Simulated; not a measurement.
Run report: ZnClF, molecular dynamics (part 1 of 3)

The run: molecular dynamics of ZnClF, SMILES [F][Zn][Cl]. Method and program: RKS PBE0/def2-SVP.

It belongs to a series of runs on one base structure; here: dynamics from the last frame of an earlier run. Figures and captions count atoms from 1; the log counts them from 0 in places.

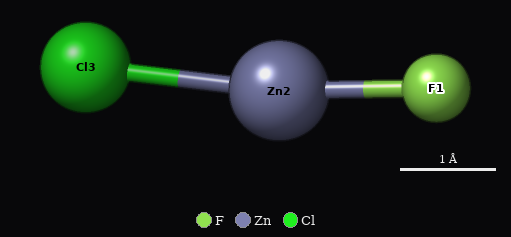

*The input geometry (ball-and-stick view, seen at a tilt; atoms are numbered from 1 in the order of the input). Sticks mark near contacts.*

### Input file
```yaml
crystal:
  periodic: [false, false, false]
  atoms:
    - { symbol: F, position_ang: [-1.452546, 0.866939, -0.700615] }
    - { symbol: Zn, position_ang: [-0.122712, -0.012584, -0.072459] }
    - { symbol: Cl, position_ang: [1.606603, -0.84599, 0.796805] }
basis:
  gaussian: { orbitals: def2-SVP }
hamiltonian:
  xc: pbe0
md:
  timestep: 1.0
  n_steps: 150
  ensemble: nvt_langevin
  temperature: 300.0
  initial_velocities: maxwell_boltzmann
  seed: 209820
  friction: 0.01
```

Hardware: 1 thread of an Arm (aarch64) CPU, shared host.

Run as:
```bash
dft run input.yaml --threads 1 --pin off --max-ram 2048MiB --backend cpu --events-out ev --progress --plain --runs-dir out
```

### The program's output
```
Engine: dft, aarch64-unknown-linux-gnu
Functional definition: PBE0
  parameter a = 0.25
  parameter kappa = 0.804
  parameter beta = 0.06672455060314922
  exchange = (1 - a)*pbe_x(kappa = kappa, mu = beta*pi^2/3) + a*exact_x
  correlation = pbe_c(beta = beta)
622 factors; integrals over basis functions are off by at most 2.8e-4 eV
mean field evaluation 1: about -63631.1959 eV, gradient 4.7e1 eV
mean field evaluation 2: about -63621.3925 eV, gradient 9.2e1 eV
mean field evaluation 4: about -63634.7407 eV, gradient 4.1e0 eV
mean field evaluation 8: about -63634.8334 eV, gradient 3.0e-2 eV
mean field evaluation 16: about -63634.8334 eV, gradient 8.2e-5 eV
mean field -63634.83337600 eV, -2338.5369933287 hartree, gradient 8.2e-5 eV, S^2 0.000000; 0 other end points of the search recorded, 0 dependent functions left out
the calculation of the forces begins
reference -63634.83341548 eV, -2338.5369947797 hartree; 28, 28 occupied and 35, 35 virtual orbitals, 622 factors
md step     0: t =     0.00 fs  T =   200.0 K  F+E_penalty+E_count = -63634.83337600 eV  E_kin = 0.077556 eV  (27 SCF iters)
these checks for a lower state are left out or cut short: starts, cluster_reference, orbital_swaps, neighbouring_geometries, increment
622 factors; integrals over basis functions are off by at most 2.8e-4 eV
mean field -63634.83795149 eV, -2338.5371614750 hartree, gradient 1.5e-5 eV, S^2 0.000000; 0 other end points of the search recorded, 0 dependent functions left out
the calculation of the forces begins
reference -63634.83799101 eV, -2338.5371629273 hartree; 28, 28 occupied and 35, 35 virtual orbitals, 622 factors
md step     1: t =     1.00 fs  T =   253.2 K  F+E_penalty+E_count = -63634.83795149 eV  E_kin = 0.098170 eV  (24 SCF iters)
[... from here on the SCF iterations and repeated set-up lines of each step are left out, up to the last step ...]
md step     2: t =     2.00 fs  T =   267.5 K  F+E_penalty+E_count = -63634.84085112 eV  E_kin = 0.103726 eV  (24 SCF iters)
md step     3: t =     3.00 fs  T =   224.3 K  F+E_penalty+E_count = -63634.84161277 eV  E_kin = 0.086986 eV  (24 SCF iters)
md step     4: t =     4.00 fs  T =   188.1 K  F+E_penalty+E_count = -63634.84060033 eV  E_kin = 0.072923 eV  (24 SCF iters)
md step     5: t =     5.00 fs  T =   168.4 K  F+E_penalty+E_count = -63634.83840042 eV  E_kin = 0.065291 eV  (25 SCF iters)
md step     6: t =     6.00 fs  T =   150.0 K  F+E_penalty+E_count = -63634.83538950 eV  E_kin = 0.058161 eV  (25 SCF iters)
md step     7: t =     7.00 fs  T =   135.1 K  F+E_penalty+E_count = -63634.83178074 eV  E_kin = 0.052400 eV  (25 SCF iters)
md step     8: t =     8.00 fs  T =   109.4 K  F+E_penalty+E_count = -63634.82779861 eV  E_kin = 0.042439 eV  (25 SCF iters)
md step     9: t =     9.00 fs  T =    97.6 K  F+E_penalty+E_count = -63634.82419909 eV  E_kin = 0.037858 eV  (25 SCF iters)
md step    10: t =    10.00 fs  T =    84.2 K  F+E_penalty+E_count = -63634.82117051 eV  E_kin = 0.032661 eV  (25 SCF iters)
md step    11: t =    11.00 fs  T =    77.5 K  F+E_penalty+E_count = -63634.81819794 eV  E_kin = 0.030067 eV  (25 SCF iters)
md step    12: t =    12.00 fs  T =    85.7 K  F+E_penalty+E_count = -63634.81566703 eV  E_kin = 0.033230 eV  (22 SCF iters)
md step    13: t =    13.00 fs  T =    78.1 K  F+E_penalty+E_count = -63634.81375455 eV  E_kin = 0.030272 eV  (22 SCF iters)
md step    14: t =    14.00 fs  T =    50.6 K  F+E_penalty+E_count = -63634.81297341 eV  E_kin = 0.019619 eV  (21 SCF iters)
md step    15: t =    15.00 fs  T =    66.1 K  F+E_penalty+E_count = -63634.81342951 eV  E_kin = 0.025621 eV  (21 SCF iters)
md step    16: t =    16.00 fs  T =    63.0 K  F+E_penalty+E_count = -63634.81387041 eV  E_kin = 0.024434 eV  (20 SCF iters)
md step    17: t =    17.00 fs  T =    62.4 K  F+E_penalty+E_count = -63634.81424776 eV  E_kin = 0.024200 eV  (21 SCF iters)
md step    18: t =    18.00 fs  T =    74.3 K  F+E_penalty+E_count = -63634.81478976 eV  E_kin = 0.028808 eV  (20 SCF iters)
md step    19: t =    19.00 fs  T =    89.1 K  F+E_penalty+E_count = -63634.81563125 eV  E_kin = 0.034560 eV  (24 SCF iters)
md step    20: t =    20.00 fs  T =    88.7 K  F+E_penalty+E_count = -63634.81705066 eV  E_kin = 0.034407 eV  (25 SCF iters)
md step    21: t =    21.00 fs  T =   108.6 K  F+E_penalty+E_count = -63634.81881309 eV  E_kin = 0.042102 eV  (25 SCF iters)
md step    22: t =    22.00 fs  T =    84.6 K  F+E_penalty+E_count = -63634.82052635 eV  E_kin = 0.032811 eV  (28 SCF iters)
md step    23: t =    23.00 fs  T =    79.7 K  F+E_penalty+E_count = -63634.82170470 eV  E_kin = 0.030924 eV  (25 SCF iters)
md step    24: t =    24.00 fs  T =    79.1 K  F+E_penalty+E_count = -63634.82244747 eV  E_kin = 0.030686 eV  (25 SCF iters)
md step    25: t =    25.00 fs  T =    92.0 K  F+E_penalty+E_count = -63634.82333048 eV  E_kin = 0.035679 eV  (25 SCF iters)
md step    26: t =    26.00 fs  T =   133.5 K  F+E_penalty+E_count = -63634.82432806 eV  E_kin = 0.051770 eV  (24 SCF iters)
md step    27: t =    27.00 fs  T =   149.1 K  F+E_penalty+E_count = -63634.82502966 eV  E_kin = 0.057803 eV  (25 SCF iters)
md step    28: t =    28.00 fs  T =   138.5 K  F+E_penalty+E_count = -63634.82533170 eV  E_kin = 0.053710 eV  (25 SCF iters)
md step    29: t =    29.00 fs  T =   135.9 K  F+E_penalty+E_count = -63634.82527647 eV  E_kin = 0.052715 eV  (24 SCF iters)
md step    30: t =    30.00 fs  T =   164.2 K  F+E_penalty+E_count = -63634.82484552 eV  E_kin = 0.063662 eV  (24 SCF iters)
md step    31: t =    31.00 fs  T =   161.8 K  F+E_penalty+E_count = -63634.82391872 eV  E_kin = 0.062761 eV  (25 SCF iters)
md step    32: t =    32.00 fs  T =   163.7 K  F+E_penalty+E_count = -63634.82242497 eV  E_kin = 0.063494 eV  (25 SCF iters)
md step    33: t =    33.00 fs  T =   148.6 K  F+E_penalty+E_count = -63634.82061860 eV  E_kin = 0.057620 eV  (25 SCF iters)
md step    34: t =    34.00 fs  T =   140.3 K  F+E_penalty+E_count = -63634.81834322 eV  E_kin = 0.054407 eV  (25 SCF iters)
md step    35: t =    35.00 fs  T =   147.3 K  F+E_penalty+E_count = -63634.81538172 eV  E_kin = 0.057130 eV  (25 SCF iters)
md step    36: t =    36.00 fs  T =   104.9 K  F+E_penalty+E_count = -63634.81216351 eV  E_kin = 0.040673 eV  (25 SCF iters)
md step    37: t =    37.00 fs  T =    77.0 K  F+E_penalty+E_count = -63634.80925386 eV  E_kin = 0.029867 eV  (25 SCF iters)
md step    38: t =    38.00 fs  T =    38.9 K  F+E_penalty+E_count = -63634.80746423 eV  E_kin = 0.015093 eV  (24 SCF iters)
md step    39: t =    39.00 fs  T =    47.3 K  F+E_penalty+E_count = -63634.80690487 eV  E_kin = 0.018337 eV  (21 SCF iters)
md step    40: t =    40.00 fs  T =    40.6 K  F+E_penalty+E_count = -63634.80716392 eV  E_kin = 0.015732 eV  (21 SCF iters)
md step    41: t =    41.00 fs  T =    31.3 K  F+E_penalty+E_count = -63634.80795340 eV  E_kin = 0.012141 eV  (20 SCF iters)
md step    42: t =    42.00 fs  T =    43.0 K  F+E_penalty+E_count = -63634.80917794 eV  E_kin = 0.016679 eV  (21 SCF iters)
md step    43: t =    43.00 fs  T =    53.5 K  F+E_penalty+E_count = -63634.81050136 eV  E_kin = 0.020740 eV  (21 SCF iters)
md step    44: t =    44.00 fs  T =    78.0 K  F+E_penalty+E_count = -63634.81189129 eV  E_kin = 0.030264 eV  (24 SCF iters)
md step    45: t =    45.00 fs  T =    92.7 K  F+E_penalty+E_count = -63634.81355154 eV  E_kin = 0.035935 eV  (24 SCF iters)
md step    46: t =    46.00 fs  T =    97.7 K  F+E_penalty+E_count = -63634.81498566 eV  E_kin = 0.037886 eV  (28 SCF iters)
md step    47: t =    47.00 fs  T =    99.3 K  F+E_penalty+E_count = -63634.81647918 eV  E_kin = 0.038508 eV  (23 SCF iters)
md step    48: t =    48.00 fs  T =   124.7 K  F+E_penalty+E_count = -63634.81836508 eV  E_kin = 0.048346 eV  (24 SCF iters)
md step    49: t =    49.00 fs  T =   158.3 K  F+E_penalty+E_count = -63634.82052617 eV  E_kin = 0.061400 eV  (25 SCF iters)
md step    50: t =    50.00 fs  T =   180.8 K  F+E_penalty+E_count = -63634.82266028 eV  E_kin = 0.070123 eV  (25 SCF iters)
md step    51: t =    51.00 fs  T =   222.1 K  F+E_penalty+E_count = -63634.82431719 eV  E_kin = 0.086132 eV  (25 SCF iters)
md step    52: t =    52.00 fs  T =   220.5 K  F+E_penalty+E_count = -63634.82540578 eV  E_kin = 0.085495 eV  (25 SCF iters)
md step    53: t =    53.00 fs  T =   203.5 K  F+E_penalty+E_count = -63634.82601366 eV  E_kin = 0.078909 eV  (24 SCF iters)
md step    54: t =    54.00 fs  T =   205.3 K  F+E_penalty+E_count = -63634.82600285 eV  E_kin = 0.079596 eV  (25 SCF iters)
md step    55: t =    55.00 fs  T =   200.1 K  F+E_penalty+E_count = -63634.82525765 eV  E_kin = 0.077593 eV  (24 SCF iters)
md step    56: t =    56.00 fs  T =   206.3 K  F+E_penalty+E_count = -63634.82404295 eV  E_kin = 0.080015 eV  (24 SCF iters)
md step    57: t =    57.00 fs  T =   183.5 K  F+E_penalty+E_count = -63634.82261357 eV  E_kin = 0.071161 eV  (24 SCF iters)
md step    58: t =    58.00 fs  T =   211.0 K  F+E_penalty+E_count = -63634.82115811 eV  E_kin = 0.081807 eV  (25 SCF iters)
md step    59: t =    59.00 fs  T =   211.8 K  F+E_penalty+E_count = -63634.82005101 eV  E_kin = 0.082140 eV  (25 SCF iters)
md step    60: t =    60.00 fs  T =   248.3 K  F+E_penalty+E_count = -63634.81883048 eV  E_kin = 0.096296 eV  (25 SCF iters)
md step    61: t =    61.00 fs  T =   272.1 K  F+E_penalty+E_count = -63634.81677861 eV  E_kin = 0.105525 eV  (24 SCF iters)
md step    62: t =    62.00 fs  T =   300.6 K  F+E_penalty+E_count = -63634.81441965 eV  E_kin = 0.116549 eV  (24 SCF iters)
md step    63: t =    63.00 fs  T =   326.5 K  F+E_penalty+E_count = -63634.81169261 eV  E_kin = 0.126617 eV  (24 SCF iters)
md step    64: t =    64.00 fs  T =   339.2 K  F+E_penalty+E_count = -63634.80894787 eV  E_kin = 0.131551 eV  (25 SCF iters)
md step    65: t =    65.00 fs  T =   355.0 K  F+E_penalty+E_count = -63634.80662322 eV  E_kin = 0.137672 eV  (25 SCF iters)
md step    66: t =    66.00 fs  T =   410.2 K  F+E_penalty+E_count = -63634.80485878 eV  E_kin = 0.159083 eV  (25 SCF iters)
md step    67: t =    67.00 fs  T =   380.0 K  F+E_penalty+E_count = -63634.80334590 eV  E_kin = 0.147372 eV  (24 SCF iters)
md step    68: t =    68.00 fs  T =   363.4 K  F+E_penalty+E_count = -63634.80248658 eV  E_kin = 0.140931 eV  (24 SCF iters)
md step    69: t =    69.00 fs  T =   365.4 K  F+E_penalty+E_count = -63634.80314662 eV  E_kin = 0.141695 eV  (28 SCF iters)
md step    70: t =    70.00 fs  T =   436.4 K  F+E_penalty+E_count = -63634.80466481 eV  E_kin = 0.169219 eV  (24 SCF iters)
md step    71: t =    71.00 fs  T =   416.6 K  F+E_penalty+E_count = -63634.80641154 eV  E_kin = 0.161563 eV  (24 SCF iters)
md step    72: t =    72.00 fs  T =   409.3 K  F+E_penalty+E_count = -63634.80838019 eV  E_kin = 0.158721 eV  (24 SCF iters)
md step    73: t =    73.00 fs  T =   365.6 K  F+E_penalty+E_count = -63634.81066969 eV  E_kin = 0.141754 eV  (24 SCF iters)
md step    74: t =    74.00 fs  T =   403.6 K  F+E_penalty+E_count = -63634.81259243 eV  E_kin = 0.156524 eV  (24 SCF iters)
md step    75: t =    75.00 fs  T =   456.2 K  F+E_penalty+E_count = -63634.81417071 eV  E_kin = 0.176891 eV  (24 SCF iters)
md step    76: t =    76.00 fs  T =   487.6 K  F+E_penalty+E_count = -63634.81596085 eV  E_kin = 0.189080 eV  (24 SCF iters)
md step    77: t =    77.00 fs  T =   523.3 K  F+E_penalty+E_count = -63634.81814521 eV  E_kin = 0.202919 eV  (24 SCF iters)
md step    78: t =    78.00 fs  T =   579.4 K  F+E_penalty+E_count = -63634.82099701 eV  E_kin = 0.224671 eV  (24 SCF iters)
md step    79: t =    79.00 fs  T =   610.4 K  F+E_penalty+E_count = -63634.82411462 eV  E_kin = 0.236689 eV  (25 SCF iters)
md step    80: t =    80.00 fs  T =   593.4 K  F+E_penalty+E_count = -63634.82751083 eV  E_kin = 0.230115 eV  (25 SCF iters)
md step    81: t =    81.00 fs  T =   587.9 K  F+E_penalty+E_count = -63634.83108917 eV  E_kin = 0.227986 eV  (25 SCF iters)
md step    82: t =    82.00 fs  T =   637.5 K  F+E_penalty+E_count = -63634.83461169 eV  E_kin = 0.247203 eV  (25 SCF iters)
md step    83: t =    83.00 fs  T =   650.6 K  F+E_penalty+E_count = -63634.83807450 eV  E_kin = 0.252306 eV  (26 SCF iters)
md step    84: t =    84.00 fs  T =   589.3 K  F+E_penalty+E_count = -63634.84099392 eV  E_kin = 0.228531 eV  (26 SCF iters)
md step    85: t =    85.00 fs  T =   616.2 K  F+E_penalty+E_count = -63634.84350936 eV  E_kin = 0.238940 eV  (26 SCF iters)
md step    86: t =    86.00 fs  T =   659.2 K  F+E_penalty+E_count = -63634.84574662 eV  E_kin = 0.255640 eV  (26 SCF iters)
md step    87: t =    87.00 fs  T =   666.9 K  F+E_penalty+E_count = -63634.84758143 eV  E_kin = 0.258616 eV  (26 SCF iters)
md step    88: t =    88.00 fs  T =   638.9 K  F+E_penalty+E_count = -63634.84900512 eV  E_kin = 0.247758 eV  (25 SCF iters)
md step    89: t =    89.00 fs  T =   706.1 K  F+E_penalty+E_count = -63634.84982872 eV  E_kin = 0.273803 eV  (25 SCF iters)
md step    90: t =    90.00 fs  T =   712.1 K  F+E_penalty+E_count = -63634.84989470 eV  E_kin = 0.276130 eV  (25 SCF iters)
md step    91: t =    91.00 fs  T =   706.5 K  F+E_penalty+E_count = -63634.84924433 eV  E_kin = 0.273971 eV  (25 SCF iters)
md step    92: t =    92.00 fs  T =   718.5 K  F+E_penalty+E_count = -63634.84814905 eV  E_kin = 0.278628 eV  (28 SCF iters)
md step    93: t =    93.00 fs  T =   726.4 K  F+E_penalty+E_count = -63634.84667746 eV  E_kin = 0.281675 eV  (25 SCF iters)
md step    94: t =    94.00 fs  T =   708.4 K  F+E_penalty+E_count = -63634.84458561 eV  E_kin = 0.274721 eV  (25 SCF iters)
md step    95: t =    95.00 fs  T =   765.0 K  F+E_penalty+E_count = -63634.84226421 eV  E_kin = 0.296667 eV  (24 SCF iters)
md step    96: t =    96.00 fs  T =   714.9 K  F+E_penalty+E_count = -63634.84015025 eV  E_kin = 0.277240 eV  (24 SCF iters)
md step    97: t =    97.00 fs  T =   762.8 K  F+E_penalty+E_count = -63634.83842216 eV  E_kin = 0.295806 eV  (24 SCF iters)
md step    98: t =    98.00 fs  T =   783.2 K  F+E_penalty+E_count = -63634.83703914 eV  E_kin = 0.303725 eV  (24 SCF iters)
md step    99: t =    99.00 fs  T =   766.8 K  F+E_penalty+E_count = -63634.83566333 eV  E_kin = 0.297350 eV  (24 SCF iters)
md step   100: t =   100.00 fs  T =   768.8 K  F+E_penalty+E_count = -63634.83430212 eV  E_kin = 0.298137 eV  (25 SCF iters)
md step   101: t =   101.00 fs  T =   724.5 K  F+E_penalty+E_count = -63634.83282546 eV  E_kin = 0.280944 eV  (26 SCF iters)
md step   102: t =   102.00 fs  T =   690.9 K  F+E_penalty+E_count = -63634.83137416 eV  E_kin = 0.267899 eV  (26 SCF iters)
md step   103: t =   103.00 fs  T =   612.4 K  F+E_penalty+E_count = -63634.82992323 eV  E_kin = 0.237488 eV  (25 SCF iters)
md step   104: t =   104.00 fs  T =   604.4 K  F+E_penalty+E_count = -63634.82882102 eV  E_kin = 0.234369 eV  (26 SCF iters)
md step   105: t =   105.00 fs  T =   659.3 K  F+E_penalty+E_count = -63634.82804818 eV  E_kin = 0.255663 eV  (25 SCF iters)
md step   106: t =   106.00 fs  T =   749.7 K  F+E_penalty+E_count = -63634.82716655 eV  E_kin = 0.290733 eV  (26 SCF iters)
md step   107: t =   107.00 fs  T =   749.9 K  F+E_penalty+E_count = -63634.82589847 eV  E_kin = 0.290784 eV  (26 SCF iters)
md step   108: t =   108.00 fs  T =   617.9 K  F+E_penalty+E_count = -63634.82440416 eV  E_kin = 0.239591 eV  (26 SCF iters)
md step   109: t =   109.00 fs  T =   579.2 K  F+E_penalty+E_count = -63634.82288153 eV  E_kin = 0.224610 eV  (25 SCF iters)
md step   110: t =   110.00 fs  T =   573.4 K  F+E_penalty+E_count = -63634.82130218 eV  E_kin = 0.222351 eV  (25 SCF iters)
md step   111: t =   111.00 fs  T =   526.1 K  F+E_penalty+E_count = -63634.81953077 eV  E_kin = 0.204010 eV  (26 SCF iters)
md step   112: t =   112.00 fs  T =   512.0 K  F+E_penalty+E_count = -63634.81779523 eV  E_kin = 0.198555 eV  (25 SCF iters)
md step   113: t =   113.00 fs  T =   502.8 K  F+E_penalty+E_count = -63634.81643471 eV  E_kin = 0.194963 eV  (24 SCF iters)
md step   114: t =   114.00 fs  T =   541.2 K  F+E_penalty+E_count = -63634.81533136 eV  E_kin = 0.209850 eV  (25 SCF iters)
md step   115: t =   115.00 fs  T =   565.5 K  F+E_penalty+E_count = -63634.81449711 eV  E_kin = 0.219273 eV  (28 SCF iters)
md step   116: t =   116.00 fs  T =   611.9 K  F+E_penalty+E_count = -63634.81373678 eV  E_kin = 0.237301 eV  (25 SCF iters)
md step   117: t =   117.00 fs  T =   587.4 K  F+E_penalty+E_count = -63634.81332557 eV  E_kin = 0.227766 eV  (26 SCF iters)
md step   118: t =   118.00 fs  T =   557.2 K  F+E_penalty+E_count = -63634.81344540 eV  E_kin = 0.216076 eV  (26 SCF iters)
md step   119: t =   119.00 fs  T =   494.1 K  F+E_penalty+E_count = -63634.81394482 eV  E_kin = 0.191588 eV  (24 SCF iters)
md step   120: t =   120.00 fs  T =   448.6 K  F+E_penalty+E_count = -63634.81477523 eV  E_kin = 0.173968 eV  (24 SCF iters)
md step   121: t =   121.00 fs  T =   464.5 K  F+E_penalty+E_count = -63634.81569606 eV  E_kin = 0.180129 eV  (25 SCF iters)
md step   122: t =   122.00 fs  T =   433.3 K  F+E_penalty+E_count = -63634.81683097 eV  E_kin = 0.168008 eV  (24 SCF iters)
md step   123: t =   123.00 fs  T =   457.6 K  F+E_penalty+E_count = -63634.81870757 eV  E_kin = 0.177433 eV  (24 SCF iters)
md step   124: t =   124.00 fs  T =   480.7 K  F+E_penalty+E_count = -63634.82148253 eV  E_kin = 0.186425 eV  (25 SCF iters)
md step   125: t =   125.00 fs  T =   500.7 K  F+E_penalty+E_count = -63634.82444096 eV  E_kin = 0.194155 eV  (24 SCF iters)
md step   126: t =   126.00 fs  T =   580.7 K  F+E_penalty+E_count = -63634.82705373 eV  E_kin = 0.225192 eV  (24 SCF iters)
md step   127: t =   127.00 fs  T =   628.1 K  F+E_penalty+E_count = -63634.82934950 eV  E_kin = 0.243564 eV  (26 SCF iters)
md step   128: t =   128.00 fs  T =   576.5 K  F+E_penalty+E_count = -63634.83127368 eV  E_kin = 0.223551 eV  (26 SCF iters)
md step   129: t =   129.00 fs  T =   548.2 K  F+E_penalty+E_count = -63634.83254607 eV  E_kin = 0.212594 eV  (25 SCF iters)
md step   130: t =   130.00 fs  T =   509.7 K  F+E_penalty+E_count = -63634.83280831 eV  E_kin = 0.197665 eV  (24 SCF iters)
md step   131: t =   131.00 fs  T =   522.3 K  F+E_penalty+E_count = -63634.83201978 eV  E_kin = 0.202548 eV  (24 SCF iters)
md step   132: t =   132.00 fs  T =   523.8 K  F+E_penalty+E_count = -63634.82981987 eV  E_kin = 0.203128 eV  (24 SCF iters)
md step   133: t =   133.00 fs  T =   490.9 K  F+E_penalty+E_count = -63634.82610758 eV  E_kin = 0.190376 eV  (24 SCF iters)
md step   134: t =   134.00 fs  T =   515.6 K  F+E_penalty+E_count = -63634.82117769 eV  E_kin = 0.199922 eV  (25 SCF iters)
md step   135: t =   135.00 fs  T =   543.3 K  F+E_penalty+E_count = -63634.81495029 eV  E_kin = 0.210693 eV  (24 SCF iters)
md step   136: t =   136.00 fs  T =   512.9 K  F+E_penalty+E_count = -63634.80744027 eV  E_kin = 0.198883 eV  (24 SCF iters)
md step   137: t =   137.00 fs  T =   516.3 K  F+E_penalty+E_count = -63634.79884656 eV  E_kin = 0.200210 eV  (24 SCF iters)
md step   138: t =   138.00 fs  T =   544.0 K  F+E_penalty+E_count = -63634.78958197 eV  E_kin = 0.210955 eV  (27 SCF iters)
md step   139: t =   139.00 fs  T =   494.2 K  F+E_penalty+E_count = -63634.78094617 eV  E_kin = 0.191642 eV  (24 SCF iters)
md step   140: t =   140.00 fs  T =   569.3 K  F+E_penalty+E_count = -63634.77385174 eV  E_kin = 0.220779 eV  (24 SCF iters)
md step   141: t =   141.00 fs  T =   530.3 K  F+E_penalty+E_count = -63634.76833819 eV  E_kin = 0.205630 eV  (24 SCF iters)
md step   142: t =   142.00 fs  T =   535.6 K  F+E_penalty+E_count = -63634.76430506 eV  E_kin = 0.207703 eV  (24 SCF iters)
md step   143: t =   143.00 fs  T =   446.7 K  F+E_penalty+E_count = -63634.76265528 eV  E_kin = 0.173207 eV  (24 SCF iters)
md step   144: t =   144.00 fs  T =   496.3 K  F+E_penalty+E_count = -63634.76371599 eV  E_kin = 0.192452 eV  (24 SCF iters)
md step   145: t =   145.00 fs  T =   578.6 K  F+E_penalty+E_count = -63634.76705561 eV  E_kin = 0.224353 eV  (24 SCF iters)
md step   146: t =   146.00 fs  T =   567.0 K  F+E_penalty+E_count = -63634.77298134 eV  E_kin = 0.219857 eV  (24 SCF iters)
md step   147: t =   147.00 fs  T =   598.2 K  F+E_penalty+E_count = -63634.77965982 eV  E_kin = 0.231984 eV  (26 SCF iters)
md step   148: t =   148.00 fs  T =   651.0 K  F+E_penalty+E_count = -63634.78614942 eV  E_kin = 0.252429 eV  (24 SCF iters)
```

The PBE0/def2-SVP dynamics run behind this (3 atoms in its input) needed 3.6 min on one thread (processor not recorded). The program was a development build.
